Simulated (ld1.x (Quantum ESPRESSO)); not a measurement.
# An ultrasoft potential for I, from input to tests

Task: generate the file, and judge it by its errors in other configurations, its logarithmic derivatives, its ghosts and its cutoff.

Program: ld1.x (Quantum ESPRESSO) 7.5. Reference atom: PBE, scalar-relativistic, spherical and spin-unpolarised. All values are calculated.

### 1 Starting point

Typed settings, in words:

| Quantity | Value |
| --- | --- |
| element | iodine (I, Z = 53) |
| type | ultrasoft |
| frozen core | [Ar] 3d10 |
| valence charge | 25 |
| reference configuration | 4s2 4p6 4d10 5s2 5p5 |
| partial waves | 4s (bound): rcut 1.15, rcutus 1.25 bohr; 5s (bound): rcut 1.15, rcutus 1.25 bohr; 4p (bound): rcut 1.05, rcutus 1.15 bohr; 5p (bound): rcut 1.05, rcutus 1.15 bohr; 4d (bound): rcut 1.35, rcutus 1.45 bohr; 4d channel at -1.8 Ry: rcut 1.35, rcutus 1.45 bohr |
| local potential | all-electron potential smoothed inside 1.30 bohr (lloc = -1) |
| core correction | not asked for |
| augmentation charge | PSQ, inside the norm-conserving radii |

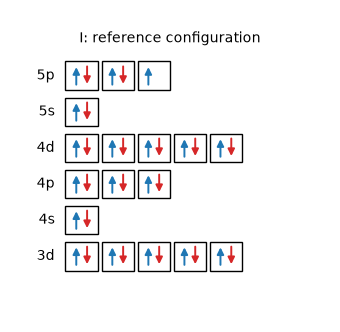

The outer shells as boxes. The arrows follow Hund's rule for the drawing; the calculation itself is spin-unpolarised.

An earlier all-electron run gives the scale for the radii.

All-electron outer shells of the reference configuration (PBE, scalar-relativistic, ld1.x):

| shell | level (eV) | outermost node (bohr) | outermost maximum (bohr) |
| --- | --- | --- | --- |
| 3p | -859.35 | 0.13 | 0.28 |
| 3d | -605.97 | – | 0.23 |
| 4s | -180.60 | 0.37 | 0.68 |
| 4p | -127.57 | 0.37 | 0.72 |
| 4d | -50.28 | 0.35 | 0.78 |
| 5s | -17.41 | 0.88 | 1.70 |
| 5p | -7.09 | 0.96 | 2.02 |

### 2 Generation

I.in

```
 &input
   title='I', zed=53., rel=1, dft='PBE', iswitch=3,
   config='[Kr] 4d10 5s2 5p5',
   nld=3, rlderiv=1.60, eminld=-15.0, emaxld=5.0, deld=0.04
 /
 &inputp
   pseudotype=3, tm=.true., lloc=-1, rcloc=1.30,
   nlcc=.false.,
   which_augfun='PSQ', rmatch_augfun_nc=.true.,
   file_pseudopw='I.UPF', file_wfcaegen='ae.wfc', file_wfcncgen='nc.wfc', file_beta='beta', file_chi='chi', file_wfcusgen='us.wfc'
 /
6
4S  1  0   2.00   0.00  1.15  1.25  0.0
5S  2  0   2.00   0.00  1.15  1.25  0.0
4P  2  1   6.00   0.00  1.05  1.15  0.0
5P  3  1   5.00   0.00  1.05  1.15  0.0
4D  3  2  10.00   0.00  1.35  1.45  0.0
4D  3  2   0.00  -1.80  1.35  1.45  0.0
 &test
   configts(1)='4s2 4p6 4d10 5s2 5p5'
 /
```

The run is started by

```sh
$ ld1.x < I.in > I.out
```

What the program wrote to I.out (without the banner and most projector matrices):

```text
     Program LD1 v.7.5
     --------------------------- All-electron run ----------------------------

     I
     scalar relativistic calculation

     atomic number is 53.00
     dft =PBE   lsd =0 sic =0 latt =0  beta=0.20 tr2=1.0E-14
     Exchange-correlation= PBE
                           (   1   4   3   4   0   0   0)
     mesh =1247 r(mesh) =  99.95380 a.u. xmin = -7.00 dx = 0.01250
     1 Ry =  13.60569312 eV, c = 137.03599908

     n l     nl                  e(Ry)          e(Ha)          e(eV)
     1 0     1S 1( 2.00)     -2424.3583     -1212.1792    -32985.0753
     2 0     2S 1( 2.00)      -374.5694      -187.2847     -5096.2757
     2 1     2P 1( 6.00)      -336.1798      -168.0899     -4573.9590
     3 0     3S 1( 2.00)       -75.5998       -37.7999     -1028.5883
     3 1     3P 1( 6.00)       -63.1611       -31.5805      -859.3504
     4 0     4S 1( 2.00)       -13.2735        -6.6367      -180.5947
     4 1     4P 1( 6.00)        -9.3762        -4.6881      -127.5694
     3 2     3D 1(10.00)       -44.5378       -22.2689      -605.9680
     4 2     4D 1(10.00)        -3.6954        -1.8477       -50.2791
     5 0     5S 1( 2.00)        -1.2794        -0.6397       -17.4072
     5 1     5P 1( 5.00)        -0.5208        -0.2604        -7.0858

     final scf error:  6.9E-15 reached in  24 iterations

     Etot =  -14232.800439 Ry,   -7116.400219 Ha, -193647.115053 eV

     Ekin =   14939.887313 Ry,    7469.943657 Ha,  203267.522078 eV
     Encl =  -34438.631382 Ry,  -17219.315691 Ha, -468561.450163 eV
     Eh   =    5627.968328 Ry,    2813.984164 Ha,   76572.409982 eV
     Exc  =    -362.024698 Ry,    -181.012349 Ha,   -4925.596949 eV

     normalization and overlap integrals

     s(1S/1S) =  1.000000  <r> =   0.0272  <r2> =    0.0010  r(max) =   0.0175
     s(2S/2S) =  1.000000  <r> =   0.1172  <r2> =    0.0162  r(max) =   0.0995
     s(2P/2P) =  1.000000  <r> =   0.1025  <r2> =    0.0128  r(max) =   0.0794
     s(3S/3S) =  1.000000  <r> =   0.3141  <r2> =    0.1127  r(max) =   0.2843
     s(3P/3P) =  1.000000  <r> =   0.3121  <r2> =    0.1130  r(max) =   0.2807
     s(4S/4S) =  1.000000  <r> =   0.7400  <r2> =    0.6185  r(max) =   0.6820
     s(4P/4P) =  1.000000  <r> =   0.7920  <r2> =    0.7147  r(max) =   0.7169
     s(3D/3D) =  1.000000  <r> =   0.2886  <r2> =    0.0986  r(max) =   0.2327
     s(4D/4D) =  1.000000  <r> =   0.9213  <r2> =    0.9944  r(max) =   0.7825
     s(5S/5S) =  1.000000  <r> =   1.9657  <r2> =    4.3827  r(max) =   1.6984
     s(5P/5P) =  1.000000  <r> =   2.4752  <r2> =    7.0926  r(max) =   2.0233

     ------------------------ End of All-electron run ------------------------

     --------------------- Generating US pseudopotential ---------------------

      Generating local potential from pseudized AE potential:
      Matching radius rcloc =   1.3000

      Local pseudo, rcloc= 1.290 Estimated cut-off energy=    15.04 Ry
      Wfc-us  4S rcutus= 1.258  Estimated cut-off energy=    35.62 Ry
      Wfc-us  5S rcutus= 1.258  Estimated cut-off energy=    72.47 Ry
      Wfc-us  4P rcutus= 1.138  Estimated cut-off energy=    65.10 Ry
      Wfc-us  5P rcutus= 1.138  Estimated cut-off energy=   117.03 Ry
      Wfc-us  4D rcutus= 1.462  Estimated cut-off energy=    56.54 Ry
      Wfc-us  4D rcutus= 1.462  Estimated cut-off energy=    87.73 Ry

     Q pseudized with Bessel functions
     Expected ecutrho=     401.2646 due to l1=  1   l2=  2

     ------------------- End of pseudopotential generation -------------------

     [... the all-electron block is printed once more ...]


     Computing logarithmic derivative in   1.60557
     Computing logarithmic derivative in   1.60557
     Computing the partial wave expansion
     R is outside the sphere for l=    0 j= 0.00
     R is outside the sphere for l=    0 j= 0.00
     R is outside the sphere for l=    1 j= 0.00
     R is outside the sphere for l=    1 j= 0.00
     R is outside the sphere for l=    2 j= 0.00
     R is outside the sphere for l=    2 j= 0.00

     ---------------------- Testing the pseudopotential ----------------------

     I
     scalar relativistic calculation

     atomic number is 53.00   valence charge is 25.00
     dft =PBE   lsd =0 sic =0 latt =0  beta=0.20 tr2=1.0E-14
     mesh =1247 r(mesh) =  99.95380 xmin = -7.00 dx = 0.01250

     n l     nl             e AE (Ry)        e PS (Ry)    De AE-PS (Ry)
     1 0     4S   1( 2.00)      -13.27346      -13.27202       -0.00144
     2 1     4P   1( 6.00)       -9.37618       -9.37510       -0.00108
     3 2     4D   1(10.00)       -3.69545       -3.69434       -0.00111
     2 0     5S   1( 2.00)       -1.27940       -1.27904       -0.00036
     3 1     5P   1( 5.00)       -0.52079       -0.52070       -0.00009

     eps = 7.2E-15  iter = 12

     Etot =  -14232.800439 Ry,   -7116.400219 Ha, -193647.115053 eV
     Etotps =  -604.438814 Ry,    -302.219407 Ha,   -8223.809011 eV

     Ekin =     177.805673 Ry,      88.902837 Ha,    2419.169424 eV
     Encl =   -1256.631696 Ry,    -628.315848 Ha,  -17097.345226 eV
     Ehrt =     493.028289 Ry,     246.514145 Ha,    6707.991602 eV
     Ecxc =     -43.945411 Ry,     -21.972706 Ha,    -597.907778 eV
     Epseu=      25.304331 Ry,      12.652166 Ha,     344.282968 eV

     ---------------------- End of pseudopotential test ----------------------
```

Wall time 3.2 s (1 thread of Neoverse-N1, shared host). (Generation and the later configuration tests together.)

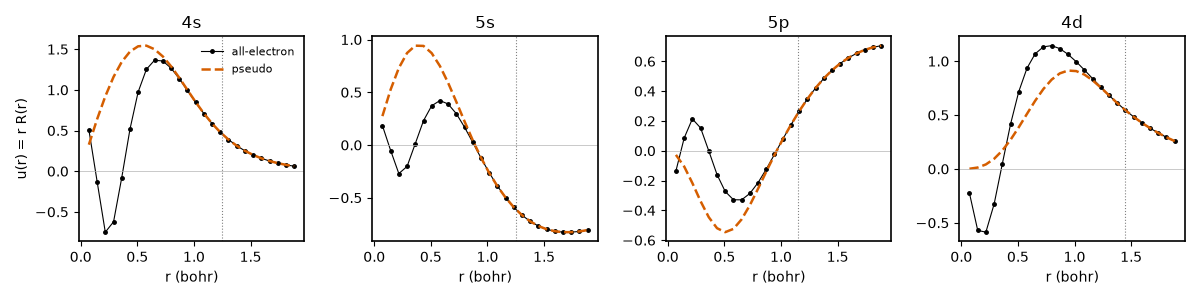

Bound waves of the atom and their pseudo partners (4s, 5s, 5p, 4d), with the matching radii dotted. The curves join 26 sampled radii, too few to resolve the innermost nodes.

### 3 Testing the new file in other configurations

I.test.in

```
 &input
   title='I', zed=53., rel=1, dft='PBE', iswitch=2,
   config='[Kr] 4d10 5s2 5p5'
 /
 &test
   file_pseudo='I.UPF', nconf=8,
   configts(1)='4s2 4p6 4d10 5s2 5p5',
   configts(2)='4s2 4p6 4d10 5s2 5p4',
   configts(3)='4s2 4p6 4d10 5s2 5p3',
   configts(4)='4s2 4p6 4d10 5s2 5p2',
   configts(5)='4s1 4p6 4d10 5s2 5p5',
   configts(6)='4s2 4p6 4d10 5s2 5p1',
   configts(7)='4s2 4p6 4d10 5s2 5p5.3',
   configts(8)='4s2 4p6 4d10 5s1 5p5'
 /
```

The run is started by

```sh
$ ld1.x < I.test.in > I.test.out
```

I.test.out, the pseudopotential blocks:

```text
     ---------------------- Testing the pseudopotential ----------------------

     I
     scalar relativistic calculation

     atomic number is 53.00   valence charge is 25.00
     dft =PBE   lsd =0 sic =0 latt =0  beta=0.20 tr2=1.0E-14
     mesh =1247 r(mesh) =  99.95380 xmin = -7.00 dx = 0.01250

     n l     nl             e AE (Ry)        e PS (Ry)    De AE-PS (Ry)
     1 0     4S   1( 2.00)      -13.27346      -13.27202       -0.00144
     2 1     4P   1( 6.00)       -9.37618       -9.37510       -0.00108
     3 2     4D   1(10.00)       -3.69545       -3.69434       -0.00111
     2 0     5S   1( 2.00)       -1.27940       -1.27904       -0.00036
     3 1     5P   1( 5.00)       -0.52079       -0.52070       -0.00009

     eps = 7.2E-15  iter = 12

     Etot =  -14232.800439 Ry,   -7116.400219 Ha, -193647.115053 eV
     Etotps =  -604.438814 Ry,    -302.219407 Ha,   -8223.809011 eV

     Ekin =     177.805673 Ry,      88.902837 Ha,    2419.169424 eV
     Encl =   -1256.631696 Ry,    -628.315848 Ha,  -17097.345226 eV
     Ehrt =     493.028289 Ry,     246.514145 Ha,    6707.991602 eV
     Ecxc =     -43.945411 Ry,     -21.972706 Ha,    -597.907778 eV
     Epseu=      25.304331 Ry,      12.652166 Ha,     344.282968 eV

     ---------------------- End of pseudopotential test ----------------------

     ---------------------- Testing the pseudopotential ----------------------

     I
     [...]
     n l     nl             e AE (Ry)        e PS (Ry)    De AE-PS (Ry)
     1 0     4S   1( 2.00)      -13.97663      -13.97343       -0.00321
     2 1     4P   1( 6.00)      -10.07894      -10.07774       -0.00120
     3 2     4D   1(10.00)       -4.39627       -4.39418       -0.00210
     2 0     5S   1( 2.00)       -1.92933       -1.92800       -0.00133
     3 1     5P   1( 4.00)       -1.12812       -1.12834        0.00022

     eps = 7.6E-15  iter = 11

     Etot =  -14231.982320 Ry,   -7115.991160 Ha, -193635.983973 eV
     Etotps =  -603.620434 Ry,    -301.810217 Ha,   -8212.674388 eV
     dEtot_ae =       0.818119 Ry
     dEtot_ps =       0.818380 Ry,   Delta E=      -0.000260 Ry

     [...]
     ---------------------- End of pseudopotential test ----------------------

     ---------------------- Testing the pseudopotential ----------------------

     I
     [...]
     n l     nl             e AE (Ry)        e PS (Ry)    De AE-PS (Ry)
     1 0     4S   1( 2.00)      -14.77297      -14.76701       -0.00596  !
     2 1     4P   1( 6.00)      -10.87440      -10.87301       -0.00139
     3 2     4D   1(10.00)       -5.18798       -5.18436       -0.00362
     2 0     5S   1( 2.00)       -2.64620       -2.64332       -0.00288
     3 1     5P   1( 3.00)       -1.79929       -1.80025        0.00096

     eps = 6.7E-15  iter = 11

     Etot =  -14230.523651 Ry,   -7115.261826 Ha, -193616.137782 eV
     Etotps =  -602.160820 Ry,    -301.080410 Ha,   -8192.815322 eV
     dEtot_ae =       2.276787 Ry
     dEtot_ps =       2.277994 Ry,   Delta E=      -0.001207 Ry

     [...]
     ---------------------- End of pseudopotential test ----------------------

     ---------------------- Testing the pseudopotential ----------------------

     I
     [...]
     n l     nl             e AE (Ry)        e PS (Ry)    De AE-PS (Ry)
     1 0     4S   1( 2.00)      -15.64677      -15.63664       -0.01013  !
     2 1     4P   1( 6.00)      -11.74675      -11.74489       -0.00186
     3 2     4D   1(10.00)       -6.05451       -6.04847       -0.00603  !
     2 0     5S   1( 2.00)       -3.41498       -3.40962       -0.00536  !
     3 1     5P   1( 2.00)       -2.52054       -2.52280        0.00226

     eps = 3.6E-15  iter = 13

     Etot =  -14228.368071 Ry,   -7114.184035 Ha, -193586.809613 eV
     Etotps =  -600.003087 Ry,    -300.001543 Ha,   -8163.457873 eV
     dEtot_ae =       4.432368 Ry
     dEtot_ps =       4.435727 Ry,   Delta E=      -0.003359 Ry

     [...]
     ---------------------- End of pseudopotential test ----------------------

     ---------------------- Testing the pseudopotential ----------------------

     I
     [...]
     n l     nl             e AE (Ry)        e PS (Ry)    De AE-PS (Ry)
     1 0     4S   1( 1.00)      -14.67925      -14.89770        0.21845  !
     2 1     4P   1( 6.00)      -10.74489      -10.89782        0.15293  !
     3 2     4D   1(10.00)       -4.98185       -5.15919        0.17734  !
     2 0     5S   1( 2.00)       -2.09688       -2.17671        0.07983  !
     3 1     5P   1( 5.00)       -1.23731       -1.24072        0.00341

     eps = 7.2E-15  iter = 63

     Etot =  -14218.842605 Ry,   -7109.421302 Ha, -193457.209046 eV
     Etotps =  -590.409179 Ry,    -295.204589 Ha,   -8032.926101 eV
     dEtot_ae =      13.957834 Ry
     dEtot_ps =      14.029635 Ry,   Delta E=      -0.071801 Ry

     [...]
     ---------------------- End of pseudopotential test ----------------------

     ---------------------- Testing the pseudopotential ----------------------

     I
     [...]
     n l     nl             e AE (Ry)        e PS (Ry)    De AE-PS (Ry)
     1 0     4S   1( 2.00)      -16.58820      -16.57185       -0.01636  !
     2 1     4P   1( 6.00)      -12.68609      -12.68310       -0.00299
     3 2     4D   1(10.00)       -6.98571       -6.97581       -0.00991  !
     2 0     5S   1( 2.00)       -4.22587       -4.21657       -0.00929  !
     3 1     5P   1( 1.00)       -3.28265       -3.28701        0.00435

     eps = 7.5E-15  iter = 15

     Etot =  -14225.470376 Ry,   -7112.735188 Ha, -193547.384469 eV
     Etotps =  -597.101359 Ry,    -298.550680 Ha,   -8123.977857 eV
     dEtot_ae =       7.330063 Ry
     dEtot_ps =       7.337454 Ry,   Delta E=      -0.007392 Ry

     [...]
     ---------------------- End of pseudopotential test ----------------------

     ---------------------- Testing the pseudopotential ----------------------

     I
     [...]
     n l     nl             e AE (Ry)        e PS (Ry)    De AE-PS (Ry)
     1 0     4S   1( 2.00)      -13.08460      -13.08353       -0.00108
     2 1     4P   1( 6.00)       -9.18736       -9.18632       -0.00105
     3 2     4D   1(10.00)       -3.50690       -3.50600       -0.00090
     2 0     5S   1( 2.00)       -1.10122       -1.10106       -0.00016
     3 1     5P   1( 5.30)       -0.35438       -0.35426       -0.00012

     eps = 3.3E-15  iter = 12

     Etot =  -14232.931472 Ry,   -7116.465736 Ha, -193648.897846 eV
     Etotps =  -604.569846 Ry,    -302.284923 Ha,   -8225.591798 eV
     dEtot_ae =      -0.131033 Ry
     dEtot_ps =      -0.131032 Ry,   Delta E=      -0.000000 Ry

     [...]
     ---------------------- End of pseudopotential test ----------------------

     ---------------------- Testing the pseudopotential ----------------------

     I
     [...]
     n l     nl             e AE (Ry)        e PS (Ry)    De AE-PS (Ry)
     1 0     4S   1( 2.00)      -14.07947      -14.11406        0.03459  !
     2 1     4P   1( 6.00)      -10.18083      -10.19902        0.01820  !
     3 2     4D   1(10.00)       -4.49403       -4.51933        0.02530  !
     2 0     5S   1( 1.00)       -1.98438       -1.99817        0.01379  !
     3 1     5P   1( 5.00)       -1.17158       -1.17122       -0.00036

     eps = 7.1E-15  iter = 17

     Etot =  -14231.175313 Ry,   -7115.587657 Ha, -193625.004094 eV
     Etotps =  -602.807543 Ry,    -301.403771 Ha,   -8201.614441 eV
     dEtot_ae =       1.625126 Ry
     dEtot_ps =       1.631271 Ry,   Delta E=      -0.006145 Ry

     [...]
     ---------------------- End of pseudopotential test ----------------------
```

Excitation and ionisation energies from 4s2 4p6 4d10 5s2 5p5, with the error of the potential.

```csv
valence configuration,charge,ΔE all-electron (eV),error AE − PS (meV)
4s2 4p6 4d10 5s2 5p4,+1,11.131,-3.5
4s2 4p6 4d10 5s2 5p3,+2,30.977,-16
4s2 4p6 4d10 5s2 5p2,+3,60.305,-46
4s1 4p6 4d10 5s2 5p5,+1,189.906,-977
4s2 4p6 4d10 5s2 5p1,+4,99.731,-101
4s2 4p6 4d10 5s2 5p5.3,-0.3,-1.783,0.0
4s2 4p6 4d10 5s1 5p5,+1,22.111,-84
```

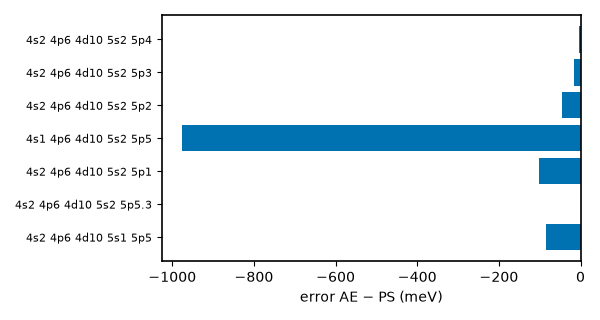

Error of the potential in each test configuration.

### 4 Scattering by logarithmic derivatives

Taken from the files of the generation run. The phase is arctan(r·u′/u) with u = r·R, unwrapped, with energies in Ry. A pole is an energy at which the radial function vanishes at the test radius. The pseudo phase is shifted by a multiple of π to meet the all-electron one at the reference energy. Levels narrower than the energy grid can be missing from the poles. Left out: p, where the overlap operator is not positive , so their phases aren't trusted. The last column is the largest difference on the grid between −1 and +1 Ry.

| channel | radius (bohr) | reference (Ry) | poles AE | poles PS | window around the reference with phases within 0.05 rad (Ry) | largest difference near zero (rad) |
| --- | --- | --- | --- | --- | --- | --- |
| s | 1.61 | -1.28 | -13.11 | -13.11 | the whole range | 0.001 |
| d | 1.61 | -3.70 | -2.93 | -2.93 | below 2.9 | 0.003 |

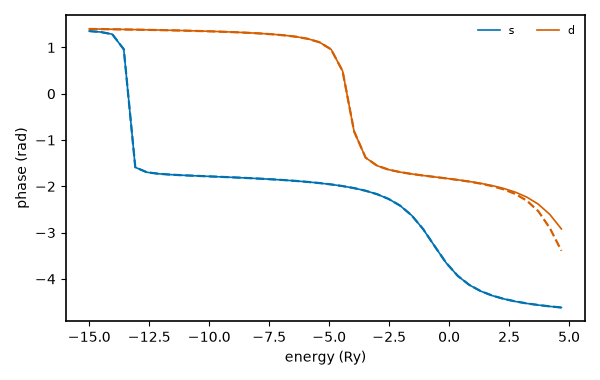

Phases by channel: all-electron solid, pseudo dashed.

### 5 Plane-wave convergence, by spherical Bessel functions

A separate test, outside the generator: the pseudo-atom's Hamiltonian at the reference potential is diagonalised in spherical Bessel functions j_l(qr) that vanish at 20 bohr, with q² up to the cutoff.

No cutoffs are read. The overlap operator is not positive in p (lowest eigenvalue -5.615), so the test is not defined there. The ghost test is not conclusive.

### 6 What came out

| quantity | value |
| --- | --- |
| cutoffs | not determined |
| bound ghosts | not determined |
| largest miss of a reference level | 20 meV (4s) |
| largest test error (AE − PS) | -977 meV, for 4s1 4p6 4d10 5s2 5p5 |
| largest phase difference near zero energy, channels read | 0.003 rad |
| lowest eigenvalue of the overlap (Bessel basis) | -5.615 (p) |
| density cutoff estimated by the generator | 401 Ry |

The overlap operator is not positive definite in p, so a plane-wave run would break down once the basis is large enough. By total energies transferability is poor: the largest error is 977 meV on 189.9 eV, for 4s1 4p6 4d10 5s2 5p5. That test lies far up in energy; among those under 40 eV, nearer to bonding, the largest error is 84 meV. No cutoffs are read. Ghosts could not be judged. Near zero energy the phases of the channels with partial waves that could be evaluated agree within 0.003 rad. All of this concerns the isolated atom, not yet a solid.
